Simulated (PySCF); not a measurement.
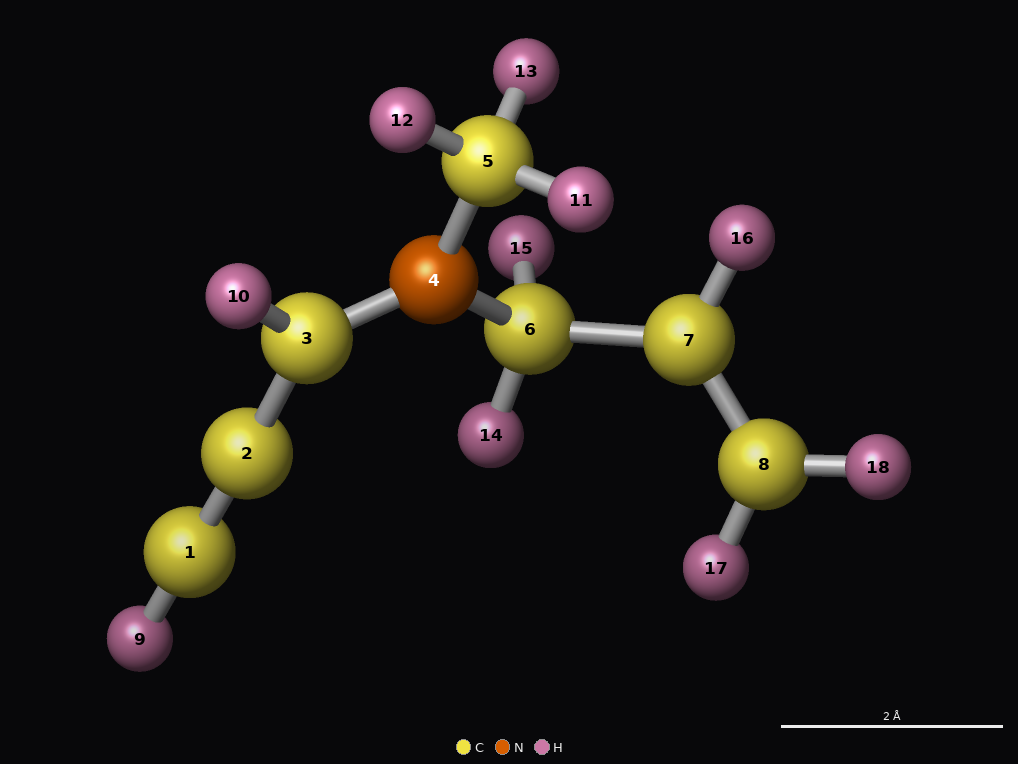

The atoms are numbered. Charge +1, singlet. Geometry: an image of a reaction path computed with GFN2-xTB, not a minimum.

Estimate the angles C1–C2–C3, C3–N4–C6, N4–C5–H11, N4–C5–H12, N4–C6–C7, N4–C6–H14, N4–C6–H15, C6–C7–C8, C6–C7–H16, C7–C6–H15, C7–C8–H17, C7–C8–H18.

| angle | degrees |
| --- | --- |
| C1–C2–C3 | 177.1 |
| C3–N4–C6 | 122.1 |
| N4–C5–H11 | 109.5 |
| N4–C5–H12 | 111.4 |
| N4–C6–C7 | 112.9 |
| N4–C6–H14 | 108.9 |
| N4–C6–H15 | 107.6 |
| C6–C7–C8 | 123.2 |
| C6–C7–H16 | 116.2 |
| C7–C6–H15 | 108.7 |
| C7–C8–H17 | 122.7 |
| C7–C8–H18 | 120.9 |

Timing: the PBE0/pcSseg-1 NMR shielding run behind this (18 atoms in its input) needed 42 s of wall time on one thread of Arm Neoverse N1, with a peak memory of 1 GiB. The host was shared, so the time is rough.
